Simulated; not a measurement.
C₂H₅NSi (SMILES [SiH3]N1C=C1)

Input

```
crystal:
  periodic: [false, false, false]
  atoms:
    - { symbol: Si, position_ang: [0.0095, 0.669, -1.0156] }
    - { symbol: "N", position_ang: [-0.6841, -0.032, 0.3335] }
    - { symbol: C, position_ang: [-0.2453, -0.2103, 1.579] }
    - { symbol: C, position_ang: [-0.4715, -1.261, 0.854] }
    - { symbol: H, position_ang: [1.3968, 0.3349, -1.1583] }
    - { symbol: H, position_ang: [-0.157, 2.202, -0.89] }
    - { symbol: H, position_ang: [-0.7391, 0.2498, -2.2295] }
    - { symbol: H, position_ang: [0.8268, 0.0188, 1.9368] }
    - { symbol: H, position_ang: [0.1524, -2.0175, 0.5731] }
basis:
  gaussian: { orbitals: def2-SVP }
hamiltonian:
  xc: b3lyp
relax:
  f_tol: 0.015
  max_steps: 40
output:
  orbitals: {}
```

Launched as:

```sh
dft run input.yaml --threads 1 --pin off --max-ram 2048MiB --backend cpu --events-out ev --progress --plain --runs-dir out
```

The fields are those of the relaxed geometry.

The calculation used RKS B3LYP/def2-SVP.

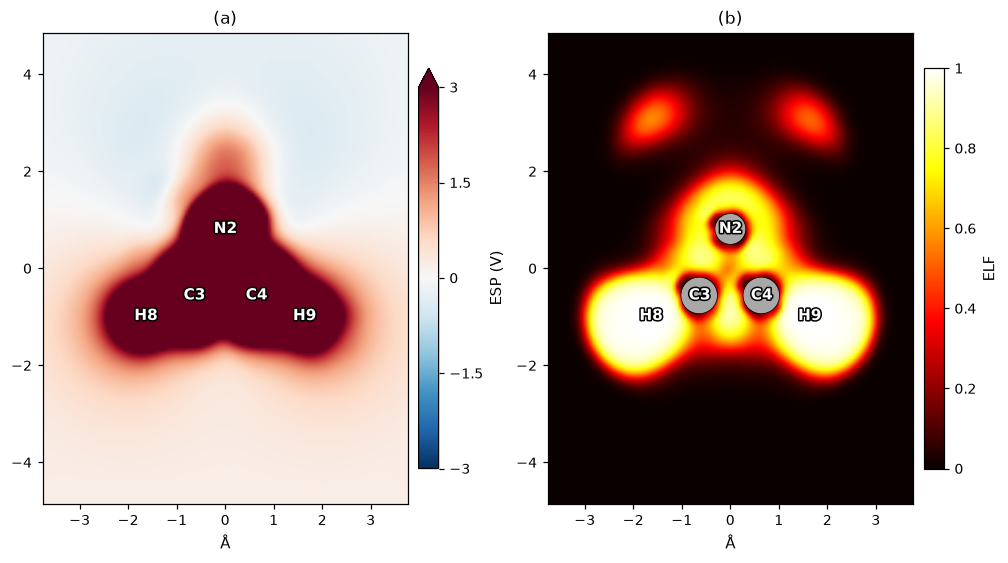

Figure 1. (a) molecular electrostatic potential; (b) ELF on the plane of atoms C3, N2 and C4. Grey discs cover the atomic cores in the ELF map.

> Read the bonding off the picture.

- The plane passes through N, C and H nuclei.
- C–C (1.28 Å): the ELF peaks at about 0.85 between the atoms: a short, multiple covalent bond.
- C–N (1.51 Å): the ELF peaks at about 0.80 between the atoms (a covalent bond).
- C–H (1.08 Å): the ELF climbs to about 1 towards the hydrogen, as it does in any bond to H: an ordinary covalent bond to hydrogen.
- The ELF also peaks beside N2, away from the bonds: lone-pair regions.
- In this plane, outside the dense part of the molecule, the potential is most negative (−0.4 V) near N2.

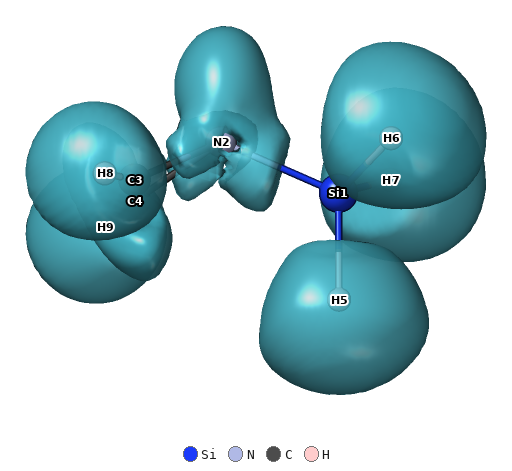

Figure 2. Isosurface of the ELF at 0.75 (cyan), seen from one side. Only the valence region is drawn (cores and ρ < 0.01 e/Å³ removed).

> What do the ELF domains correspond to?

The surface consists of one region between bonded C–C atoms (shared pairs), five regions around hydrogen nuclei and one region on N in which the atom's valence shell and bonds are merged.

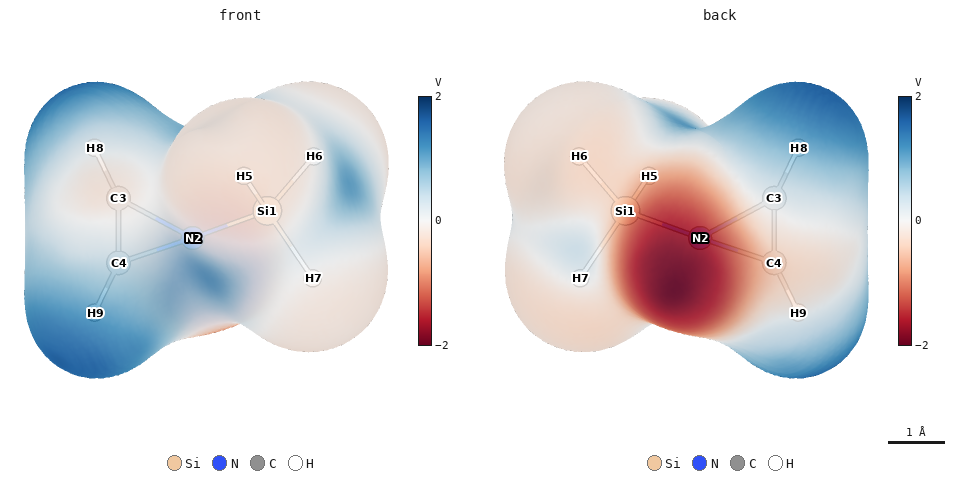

Figure 3. The electrostatic potential painted on the density surface at 0.002 e/bohr³, seen from the front and from behind; the colour scale runs from red (negative) to blue (positive).

> Where is the surface potential most negative and most positive?

The most negative region (about −1.9 V, or −44 kcal/mol for a unit charge) lies over N2, the most positive (about +1.6 V, or +37 kcal/mol for a unit charge) over H8 and H9. N2 is a likely acceptor of a hydrogen bond.

The B3LYP/def2-SVP relaxation behind this (9 atoms in its input) took 87 s on one thread of AMD EPYC (Zen 3), with a peak memory of 0.17 GiB. The host was shared, so the time is rough. The program was a development build.
